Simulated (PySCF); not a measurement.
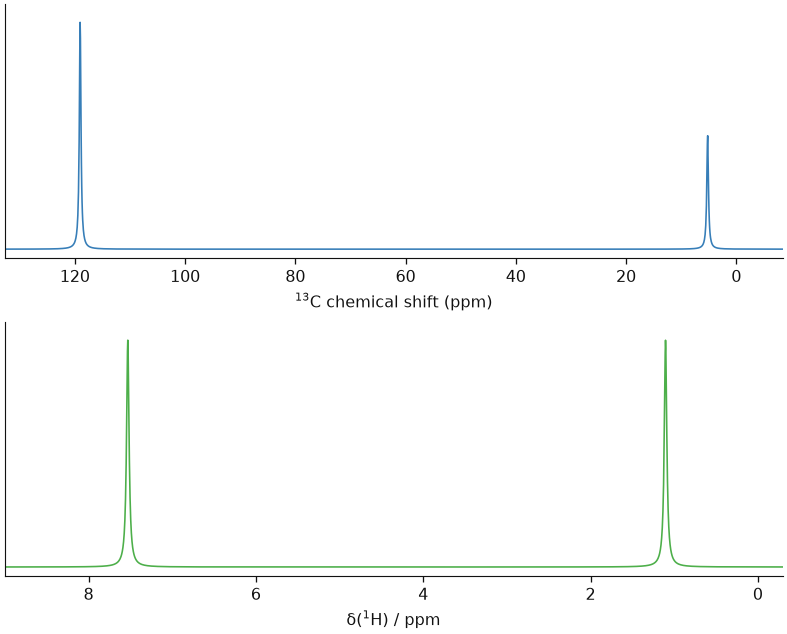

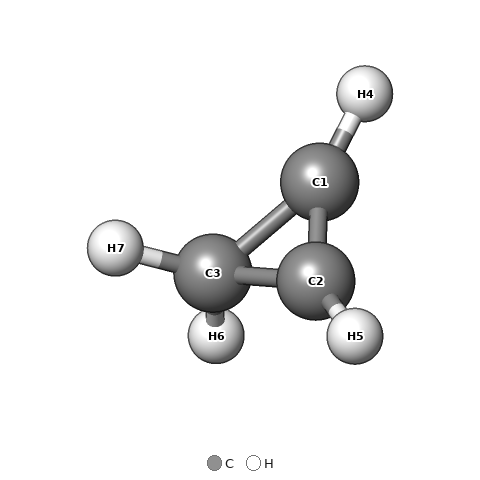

Spectrum and numbered structure of C₃H₄ (cyclopropene), SMILES C1=CC1. GIAO shifts, PBE0/pcSseg-1 (IEF-PCM tetrahydrofuran) in PySCF, at a PBE0-D3(BJ)/def2-SVP geometry (no frequency check), against TMS for ¹³C and TMS for ¹H computed at the same level. fully decoupled, line heights follow the number of nuclei, widths are arbitrary (no quadrupolar broadening); values of one conformer, averaged over methyl-type rotors and exact or near symmetry.

Q: Which atoms give which ¹³C line?

A:
| δ (ppm) | nuclei | atoms |
| --- | --- | --- |
| 119.0 | 2 | C1, C2 |
| 5.2 | 1 | C3 |

Q: Assign the ¹H signals to the numbered atoms.

A:
| δ (ppm) | nuclei | atoms |
| --- | --- | --- |
| 7.53 | 2 | H4, H5 |
| 1.10 | 2 | H6, H7 |

Time and hardware: the PBE0/pcSseg-1 NMR shielding run behind this (7 atoms in its input) took 11 s of wall time on one thread (processor not recorded).
